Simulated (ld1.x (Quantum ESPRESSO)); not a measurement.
**An RRKJ potential for iodine, from input to tests**

Aim: build the potential from the settings below, then test how well it stands in for the atom: other configurations, scattering, ghost states and the plane-wave cutoff that it needs.

Program: ld1.x (Quantum ESPRESSO) 7.5. Reference atom: PBE, scalar-relativistic, spherical and spin-unpolarised. All values are calculated.

**1. Starting point**

The settings as typed:

- element: iodine (I, Z = 53)
- type: norm-conserving RRKJ (Kleinman–Bylander form)
- frozen core: [Ar] 3d10
- valence charge: 25
- reference configuration: 4s2 4p6 4d10 5s2 5p5
- partial waves: 4p (bound): rc 1.20 bohr; 4d (bound): rc 1.45 bohr; 4s (bound): rc 1.05 bohr
- occupied shells without a wave: 5p, 5s
- local potential: the s channel
- core correction: not asked for

An earlier all-electron run gives the scale for the radii.

All-electron outer shells of the reference configuration (PBE, scalar-relativistic, ld1.x):

| shell | level (eV) | outermost node (bohr) | outermost maximum (bohr) |
| --- | --- | --- | --- |
| 3p | -859.35 | 0.13 | 0.28 |
| 3d | -605.97 | – | 0.23 |
| 4s | -180.60 | 0.37 | 0.68 |
| 4p | -127.57 | 0.37 | 0.72 |
| 4d | -50.28 | 0.35 | 0.78 |
| 5s | -17.41 | 0.88 | 1.70 |
| 5p | -7.09 | 0.96 | 2.02 |

**2. Generating the potential**

File I.in:

```
 &input
   title='I', zed=53., rel=1, dft='PBE', iswitch=3,
   config='[Kr] 4d10 5s2 5p5',
   nld=3, rlderiv=1.60, eminld=-15.0, emaxld=5.0, deld=0.04
 /
 &inputp
   pseudotype=2, tm=.false., rho0=0.001, lloc=0,
   nlcc=.false.,
   file_pseudopw='I.UPF', file_wfcaegen='ae.wfc', file_wfcncgen='nc.wfc', file_beta='beta', file_chi='chi'
 /
3
4P  2  1   6.00   0.00  1.20  1.20  0.0
4D  3  2  10.00   0.00  1.45  1.45  0.0
4S  1  0   2.00   0.00  1.05  1.05  0.0
 &test
   configts(1)='4s2 4p6 4d10 5s2 5p5'
 /
```

Command:

```
$ ld1.x < I.in > I.out
```

Output in I.out (without the banner and most projector matrices):

```text
     Program LD1 v.7.5
     --------------------------- All-electron run ----------------------------

     I
     scalar relativistic calculation

     atomic number is 53.00
     dft =PBE   lsd =0 sic =0 latt =0  beta=0.20 tr2=1.0E-14
     Exchange-correlation= PBE
                           (   1   4   3   4   0   0   0)
     mesh =1247 r(mesh) =  99.95380 a.u. xmin = -7.00 dx = 0.01250
     1 Ry =  13.60569312 eV, c = 137.03599908

     n l     nl                  e(Ry)          e(Ha)          e(eV)
     1 0     1S 1( 2.00)     -2424.3583     -1212.1792    -32985.0753
     2 0     2S 1( 2.00)      -374.5694      -187.2847     -5096.2757
     2 1     2P 1( 6.00)      -336.1798      -168.0899     -4573.9590
     3 0     3S 1( 2.00)       -75.5998       -37.7999     -1028.5883
     3 1     3P 1( 6.00)       -63.1611       -31.5805      -859.3504
     4 0     4S 1( 2.00)       -13.2735        -6.6367      -180.5947
     4 1     4P 1( 6.00)        -9.3762        -4.6881      -127.5694
     3 2     3D 1(10.00)       -44.5378       -22.2689      -605.9680
     4 2     4D 1(10.00)        -3.6954        -1.8477       -50.2791
     5 0     5S 1( 2.00)        -1.2794        -0.6397       -17.4072
     5 1     5P 1( 5.00)        -0.5208        -0.2604        -7.0858

     final scf error:  6.9E-15 reached in  24 iterations

     Etot =  -14232.800439 Ry,   -7116.400219 Ha, -193647.115053 eV

     Ekin =   14939.887313 Ry,    7469.943657 Ha,  203267.522078 eV
     Encl =  -34438.631382 Ry,  -17219.315691 Ha, -468561.450163 eV
     Eh   =    5627.968328 Ry,    2813.984164 Ha,   76572.409982 eV
     Exc  =    -362.024698 Ry,    -181.012349 Ha,   -4925.596949 eV

     normalization and overlap integrals

     s(1S/1S) =  1.000000  <r> =   0.0272  <r2> =    0.0010  r(max) =   0.0175
     s(2S/2S) =  1.000000  <r> =   0.1172  <r2> =    0.0162  r(max) =   0.0995
     s(2P/2P) =  1.000000  <r> =   0.1025  <r2> =    0.0128  r(max) =   0.0794
     s(3S/3S) =  1.000000  <r> =   0.3141  <r2> =    0.1127  r(max) =   0.2843
     s(3P/3P) =  1.000000  <r> =   0.3121  <r2> =    0.1130  r(max) =   0.2807
     s(4S/4S) =  1.000000  <r> =   0.7400  <r2> =    0.6185  r(max) =   0.6820
     s(4P/4P) =  1.000000  <r> =   0.7920  <r2> =    0.7147  r(max) =   0.7169
     s(3D/3D) =  1.000000  <r> =   0.2886  <r2> =    0.0986  r(max) =   0.2327
     s(4D/4D) =  1.000000  <r> =   0.9213  <r2> =    0.9944  r(max) =   0.7825
     s(5S/5S) =  1.000000  <r> =   1.9657  <r2> =    4.3827  r(max) =   1.6984
     s(5P/5P) =  1.000000  <r> =   2.4752  <r2> =    7.0926  r(max) =   2.0233

     ------------------------ End of All-electron run ------------------------

     --------------------- Generating NC pseudopotential ---------------------

      Generating local pot.: lloc=0, matching radius rcloc =   1.0500

      Wfc   4P  rcut= 1.197  Estimated cut-off energy=      128.60 Ry
      This function has    0 nodes for 0 < r <    1.197

      Wfc   4D  rcut= 1.462  Estimated cut-off energy=      111.97 Ry
      This function has    0 nodes for 0 < r <    1.462

     ------------------- End of pseudopotential generation -------------------

     [... the all-electron block is printed once more ...]


     Computing logarithmic derivative in   1.60557

       Warning: n=2, l=1 expected 0 nodes, found 1
       Setting wfc to zero for this iteration
       (This warning will only be printed once per wavefunction)

       Warning: n=3, l=2 expected 0 nodes, found 1
       Setting wfc to zero for this iteration
       (This warning will only be printed once per wavefunction)

     Computing logarithmic derivative in   1.60557
     Computing the partial wave expansion
       no projector for channel:   0
     R is outside the sphere for l=    1 j= 0.00
     R is outside the sphere for l=    2 j= 0.00

     ---------------------- Testing the pseudopotential ----------------------

     I
     scalar relativistic calculation

     atomic number is 53.00   valence charge is 25.00
     dft =PBE   lsd =0 sic =0 latt =0  beta=0.20 tr2=1.0E-14
     mesh =1247 r(mesh) =  99.95380 xmin = -7.00 dx = 0.01250

     n l     nl             e AE (Ry)        e PS (Ry)    De AE-PS (Ry)
     1 0     4S   1( 2.00)      -13.27346      -13.27349        0.00002
     2 1     4P   1( 6.00)       -9.37618       -9.37617       -0.00000
     3 2     4D   1(10.00)       -3.69545       -3.69545        0.00000
     2 0     5S   1( 2.00)       -1.27940       -1.47357        0.19416  !
     3 1     5P   1( 5.00)       -0.52079       -0.59109        0.07029  !

     eps = 8.1E-15  iter = 22

     Etot =  -14232.800439 Ry,   -7116.400219 Ha, -193647.115053 eV
     Etotps =  -601.587628 Ry,    -300.793814 Ha,   -8185.016652 eV

     Ekin =     210.585954 Ry,     105.292977 Ha,    2865.167866 eV
     Encl =   -1230.344542 Ry,    -615.172271 Ha,  -16739.690273 eV
     Ehrt =     489.361985 Ry,     244.680992 Ha,    6658.108991 eV
     Ecxc =     -44.005538 Ry,     -22.002769 Ha,    -598.725841 eV
     Epseu=     -27.185487 Ry,     -13.592744 Ha,    -369.877395 eV

     ---------------------- End of pseudopotential test ----------------------
```

Run time: 2.9 s. Hardware: 1 thread, shared host. (Generation and the later configuration tests together.)

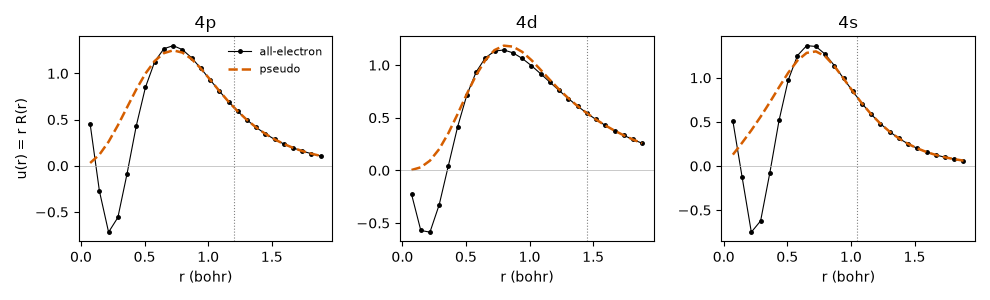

Bound waves of the atom and their pseudo partners (4p, 4d, 4s), with the matching radii dotted. The curves join 26 sampled radii, too few to resolve the innermost nodes.

**3. Configuration tests**

File I.test.in:

```
 &input
   title='I', zed=53., rel=1, dft='PBE', iswitch=2,
   config='[Kr] 4d10 5s2 5p5'
 /
 &test
   file_pseudo='I.UPF', nconf=8,
   configts(1)='4s2 4p6 4d10 5s2 5p5',
   configts(2)='4s2 4p6 4d10 5s2 5p4',
   configts(3)='4s2 4p6 4d10 5s2 5p3',
   configts(4)='4s2 4p6 4d10 5s2 5p2',
   configts(5)='4s1 4p6 4d10 5s2 5p5',
   configts(6)='4s2 4p6 4d10 5s1 5p6',
   configts(7)='4s2 4p6 4d9 5s2 5p5',
   configts(8)='4s2 4p6 4d10 5s1 5p5'
 /
```

Command:

```
$ ld1.x < I.test.in > I.test.out
```

I.test.out, the pseudopotential blocks, each with the warnings that came before it:

```text
     Warning: n=3, l=2 expected 0 nodes, found 1
     ---------------------- Testing the pseudopotential ----------------------

     I
     scalar relativistic calculation

     atomic number is 53.00   valence charge is 25.00
     dft =PBE   lsd =0 sic =0 latt =0  beta=0.20 tr2=1.0E-14
     mesh =1247 r(mesh) =  99.95380 xmin = -7.00 dx = 0.01250

     n l     nl             e AE (Ry)        e PS (Ry)    De AE-PS (Ry)
     1 0     4S   1( 2.00)      -13.27346      -13.27349        0.00002
     2 1     4P   1( 6.00)       -9.37618       -9.37617       -0.00000
     3 2     4D   1(10.00)       -3.69545       -3.69545        0.00000
     2 0     5S   1( 2.00)       -1.27940       -1.47357        0.19416  !
     3 1     5P   1( 5.00)       -0.52079       -0.59109        0.07029  !

     eps = 8.7E-15  iter = 20

     Etot =  -14232.800439 Ry,   -7116.400219 Ha, -193647.115053 eV
     Etotps =  -601.587627 Ry,    -300.793813 Ha,   -8185.016635 eV

     Ekin =     210.585956 Ry,     105.292978 Ha,    2865.167887 eV
     Encl =   -1230.344542 Ry,    -615.172271 Ha,  -16739.690270 eV
     Ehrt =     489.361984 Ry,     244.680992 Ha,    6658.108986 eV
     Ecxc =     -44.005538 Ry,     -22.002769 Ha,    -598.725841 eV
     Epseu=     -27.185487 Ry,     -13.592744 Ha,    -369.877397 eV

     ---------------------- End of pseudopotential test ----------------------

     ---------------------- Testing the pseudopotential ----------------------

     I
     [...]
     n l     nl             e AE (Ry)        e PS (Ry)    De AE-PS (Ry)
     1 0     4S   1( 2.00)      -13.97663      -14.02103        0.04439  !
     2 1     4P   1( 6.00)      -10.07894      -10.12274        0.04381  !
     3 2     4D   1(10.00)       -4.39627       -4.43867        0.04240  !
     2 0     5S   1( 2.00)       -1.92933       -2.16559        0.23626  !
     3 1     5P   1( 4.00)       -1.12812       -1.23469        0.10657  !

     eps = 6.9E-15  iter = 21

     Etot =  -14231.982320 Ry,   -7115.991160 Ha, -193635.983973 eV
     Etotps =  -600.680896 Ry,    -300.340448 Ha,   -8172.679933 eV
     dEtot_ae =       0.818119 Ry
     dEtot_ps =       0.906731 Ry,   Delta E=      -0.088612 Ry

     [...]
     ---------------------- End of pseudopotential test ----------------------

     ---------------------- Testing the pseudopotential ----------------------

     I
     [...]
     n l     nl             e AE (Ry)        e PS (Ry)    De AE-PS (Ry)
     1 0     4S   1( 2.00)      -14.77297      -14.86413        0.09116  !
     2 1     4P   1( 6.00)      -10.87440      -10.96392        0.08952  !
     3 2     4D   1(10.00)       -5.18798       -5.27355        0.08557  !
     2 0     5S   1( 2.00)       -2.64620       -2.92684        0.28064  !
     3 1     5P   1( 3.00)       -1.79929       -1.94353        0.14423  !

     eps = 9.3E-15  iter = 19

     Etot =  -14230.523651 Ry,   -7115.261826 Ha, -193616.137782 eV
     Etotps =  -599.096615 Ry,    -299.548307 Ha,   -8151.124695 eV
     dEtot_ae =       2.276787 Ry
     dEtot_ps =       2.491012 Ry,   Delta E=      -0.214224 Ry

     [...]
     ---------------------- End of pseudopotential test ----------------------

     ---------------------- Testing the pseudopotential ----------------------

     I
     [...]
     n l     nl             e AE (Ry)        e PS (Ry)    De AE-PS (Ry)
     1 0     4S   1( 2.00)      -15.64677      -15.78904        0.14228  !
     2 1     4P   1( 6.00)      -11.74675      -11.88577        0.13902  !
     3 2     4D   1(10.00)       -6.05451       -6.18568        0.13117  !
     2 0     5S   1( 2.00)       -3.41498       -3.74388        0.32889  !
     3 1     5P   1( 2.00)       -2.52054       -2.70542        0.18487  !

     eps = 5.4E-15  iter = 21

     Etot =  -14228.368071 Ry,   -7114.184035 Ha, -193586.809613 eV
     Etotps =  -596.776211 Ry,    -298.388105 Ha,   -8119.553988 eV
     dEtot_ae =       4.432368 Ry
     dEtot_ps =       4.811416 Ry,   Delta E=      -0.379048 Ry

     [...]
     ---------------------- End of pseudopotential test ----------------------

     ---------------------- Testing the pseudopotential ----------------------

     I
     [...]
     n l     nl             e AE (Ry)        e PS (Ry)    De AE-PS (Ry)
     1 0     4S   1( 1.00)      -14.67925      -14.64900       -0.03025  !
     2 1     4P   1( 6.00)      -10.74489      -10.71647       -0.02842  !
     3 2     4D   1(10.00)       -4.98185       -4.93977       -0.04207  !
     2 0     5S   1( 2.00)       -2.09688       -2.35167        0.25478  !
     3 1     5P   1( 5.00)       -1.23731       -1.35203        0.11472  !

     eps = 5.4E-15  iter = 26

     Etot =  -14218.842605 Ry,   -7109.421302 Ha, -193457.209046 eV
     Etotps =  -587.637270 Ry,    -293.818635 Ha,   -7995.212366 eV
     dEtot_ae =      13.957834 Ry
     dEtot_ps =      13.950356 Ry,   Delta E=       0.007478 Ry

     [...]
     ---------------------- End of pseudopotential test ----------------------

     ---------------------- Testing the pseudopotential ----------------------

     I
     [...]
     n l     nl             e AE (Ry)        e PS (Ry)    De AE-PS (Ry)
     1 0     4S   1( 2.00)      -13.37449      -13.39043        0.01594  !
     2 1     4P   1( 6.00)       -9.47631       -9.49161        0.01530  !
     3 2     4D   1(10.00)       -3.79157       -3.80307        0.01151  !
     2 0     5S   1( 1.00)       -1.33222       -1.53486        0.20264  !
     3 1     5P   1( 6.00)       -0.55997       -0.63553        0.07556  !

     eps = 2.2E-15  iter = 21

     Etot =  -14232.034993 Ry,   -7116.017496 Ha, -193636.700626 eV
     Etotps =  -600.696640 Ry,    -300.348320 Ha,   -8172.894148 eV
     dEtot_ae =       0.765446 Ry
     dEtot_ps =       0.890986 Ry,   Delta E=      -0.125540 Ry

     [...]
     ---------------------- End of pseudopotential test ----------------------

     ---------------------- Testing the pseudopotential ----------------------

     I
     [...]
     n l     nl             e AE (Ry)        e PS (Ry)    De AE-PS (Ry)
     1 0     4S   1( 2.00)      -14.56003      -14.51755       -0.04249  !
     2 1     4P   1( 6.00)      -10.63643      -10.60062       -0.03581  !
     3 2     4D   1( 9.00)       -4.89422       -4.86348       -0.03075  !
     2 0     5S   1( 2.00)       -2.08844       -2.33569        0.24725  !
     3 1     5P   1( 5.00)       -1.23376       -1.34557        0.11181  !

     eps = 1.2E-15  iter = 19

     Etot =  -14228.519390 Ry,   -7114.259695 Ha, -193588.868420 eV
     Etotps =  -597.318998 Ry,    -298.659499 Ha,   -8126.938979 eV
     dEtot_ae =       4.281049 Ry
     dEtot_ps =       4.268629 Ry,   Delta E=       0.012420 Ry

     [...]
     ---------------------- End of pseudopotential test ----------------------

     ---------------------- Testing the pseudopotential ----------------------

     I
     [...]
     n l     nl             e AE (Ry)        e PS (Ry)    De AE-PS (Ry)
     1 0     4S   1( 2.00)      -14.07947      -14.14061        0.06114  !
     2 1     4P   1( 6.00)      -10.18083      -10.24076        0.05994  !
     3 2     4D   1(10.00)       -4.49403       -4.54862        0.05458  !
     2 0     5S   1( 1.00)       -1.98438       -2.22977        0.24539  !
     3 1     5P   1( 5.00)       -1.17158       -1.28429        0.11272  !

     eps = 6.6E-15  iter = 22

     Etot =  -14231.175313 Ry,   -7115.587657 Ha, -193625.004094 eV
     Etotps =  -599.742651 Ry,    -299.871326 Ha,   -8159.914463 eV
     dEtot_ae =       1.625126 Ry
     dEtot_ps =       1.844976 Ry,   Delta E=      -0.219850 Ry

     [...]
     ---------------------- End of pseudopotential test ----------------------
```

Energies count from the reference configuration 4s2 4p6 4d10 5s2 5p5; the error is all-electron less pseudo. The frozen-core shift comes from a second all-electron run, not shown, with the core orbitals held at their reference shape; it is that run's ΔE less the relaxed one.

```csv
valence configuration,charge,ΔE all-electron (eV),error AE − PS (meV),frozen-core shift (meV)
4s2 4p6 4d10 5s2 5p4,+1,11.131,-1206,+1.8
4s2 4p6 4d10 5s2 5p3,+2,30.977,-2915,+5.2
4s2 4p6 4d10 5s2 5p2,+3,60.305,-5157,+10
4s1 4p6 4d10 5s2 5p5,+1,189.906,+102,+53
4s2 4p6 4d10 5s1 5p6,0,10.414,-1708,-0.1
4s2 4p6 4d9 5s2 5p5,+1,58.247,+169,-2.7
4s2 4p6 4d10 5s1 5p5,+1,22.111,-2991,+1.7
```

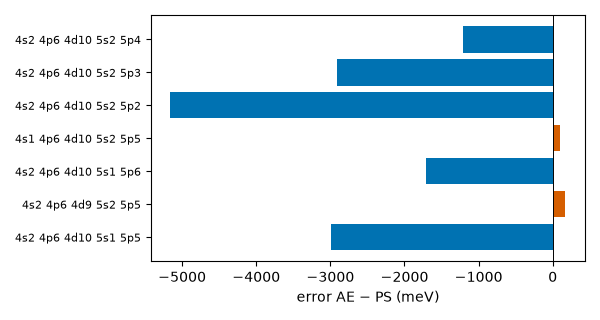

Error of the potential in each test configuration.

**4. Scattering by logarithmic derivatives**

Taken from the files of the generation run. The phase is arctan(r·u′/u) with u = r·R, unwrapped, with energies in Ry. A pole is an energy at which the radial function vanishes at the test radius. The pseudo phase is shifted by a multiple of π to meet the all-electron one at the reference energy. Levels narrower than the energy grid can be missing from the poles. The last column is the largest difference on the grid between −1 and +1 Ry.

| channel | radius (bohr) | reference (Ry) | poles AE | poles PS | window around the reference with phases within 0.05 rad (Ry) | largest difference near zero (rad) |
| --- | --- | --- | --- | --- | --- | --- |
| s | 1.61 | -13.27 | -13.11 | -13.11, 4.67 | below -3.6 | 0.518 |
| p | 1.61 | -9.38 | -9.07 | -9.07 | below -1.6 | 0.448 |
| d | 1.61 | -3.70 | -2.93 | -2.93 | below 4.0 | 0.004 |

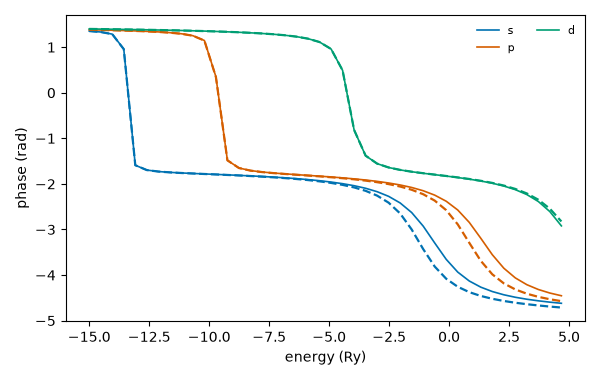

Phases by channel: all-electron solid, pseudo dashed.

**5. Cutoff and ghost test in a Bessel basis**

This step uses the generator's waves and projectors in a separate script. Basis: spherical Bessel functions vanishing at 20 bohr, q² up to the cutoff; potential fixed at the reference.

All-electron valence levels (Ry): 4p -9.3762, 5p -0.5208, 4d -3.6955, 4s -13.2735, 5s -1.2794. The lowest levels of each channel (Ry) by cutoff; the last column sums, over occupied levels, occupation times the distance from the level at 400 Ry. A positive value at high cutoff is not a bound level.

```
cutoff (Ry)     p #1     p #2     d #1      s #1     s #2    f #1  Σ f·Δε (mRy)
          8  -4.0353  -0.0733  -0.1569  -11.3006  -0.8011  0.1154       75311.4
         15  -7.0300  -0.2444  -0.7930  -12.5103  -1.2116  0.1154       46886.5
         25  -8.7753  -0.4215  -1.9225  -12.6052  -1.3947  0.1154       23678.3
         40  -9.3280  -0.5432  -3.2078  -12.9219  -1.4087  0.1154        6238.7
         55  -9.3681  -0.5810  -3.6168  -13.1729  -1.4393  0.1154        1156.2
         80  -9.3729  -0.5894  -3.6945  -13.2397  -1.4670  0.1154         119.0
        110  -9.3760  -0.5896  -3.6954  -13.2498  -1.4704  0.1154          63.9
        160  -9.3762  -0.5907  -3.6955  -13.2718  -1.4726  0.1154           7.6
        230  -9.3762  -0.5909  -3.6955  -13.2729  -1.4735  0.1154           2.1
        260  -9.3762  -0.5910  -3.6955  -13.2733  -1.4735  0.1154           0.9
        350  -9.3763  -0.5911  -3.6955  -13.2735  -1.4736  0.1154           0.0
        400  -9.3763  -0.5911  -3.6955  -13.2735  -1.4736  0.1154           0.0
```

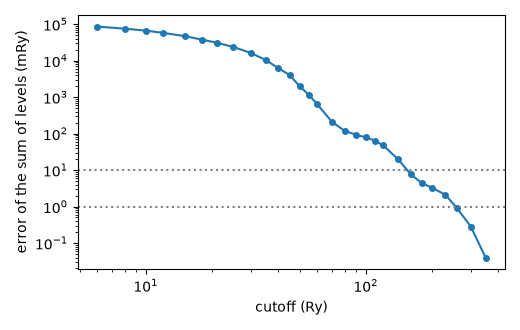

Occupation-weighted error of the valence levels against the cutoff; the dotted lines mark 10 and 1 mRy.

The sum stays within 10 mRy from 160 Ry and within 1 mRy from 260 Ry. The sum leaves out empty levels, which can need more. Ghost test: no level below the all-electron spectrum of its channel (p, d, s, f tested).

**6. Results**

```
                                                quantity                                value
               cutoffs for 10 and 1 mRy, occupied levels                    160 Ry and 260 Ry
                                            bound ghosts                           none found
                       largest miss of a reference level                        2642 meV (5s)
                            largest test error (AE − PS)  -5157 meV, for 4s2 4p6 4d10 5s2 5p2
largest phase difference near zero energy, channels read                            0.518 rad
```

Already in the reference configuration the 5s level is off by 2642 meV; it has no partial wave or projector of its own. The worst unpolarised test, 4s2 4p6 4d10 5s2 5p2, is off by 5157 meV on 60.3 eV; by total energies transferability rates as poor. That test lies far up in energy; among those under 40 eV, nearer to bonding, the largest error is 2991 meV. Freezing the core alone would shift it much less, so the error comes from the pseudisation. The potential is very hard: the looser tolerance needs 160 Ry. The slowest occupied level is 4s: taken alone it needs 230 Ry to come within 1 mRy, against 160 Ry for 5s. It is free of bound ghosts as far as tested. Of the channels read, s scatters worst near zero energy, by up to 0.52 rad. All of this concerns the isolated atom, not yet a solid.
